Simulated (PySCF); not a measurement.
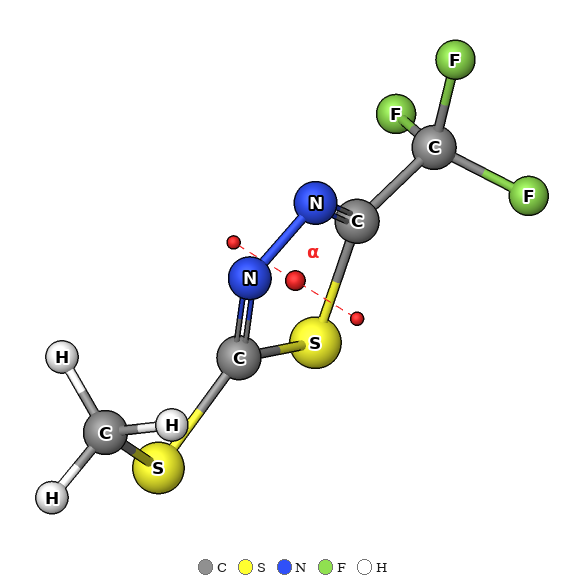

The small points mark where nucleus-independent chemical shifts (NICS) were computed: at the centre of each lettered ring and 1 Å above and below it. Computed geometry: GFN2-xTB optimisation. No frequency run is at hand to confirm it as a minimum. Level of theory: GIAO PBE0/pcSseg-1 NMR shielding, non-relativistic, gas phase (PySCF 2.14.0).

Give NICS(0), NICS(1) and the out-of-plane component NICS(1)zz for each ring (means of the two sides).

```csv
ring,members,NICS(0),NICS(1),NICS(1)zz
α,C2N2S,−11.1,−11.2,−23.7
```

Values in ppm.

What do the values say about the ring currents?

Ring α: diatropic, as in an aromatic ring. NICS is one index among several.

The PBE0/pcSseg-1 NMR shielding run behind this (14 atoms in its input) took 52 s (wall time) on one thread of Arm Neoverse V1, with a peak memory of 0.93 GiB. The host was shared with other jobs.
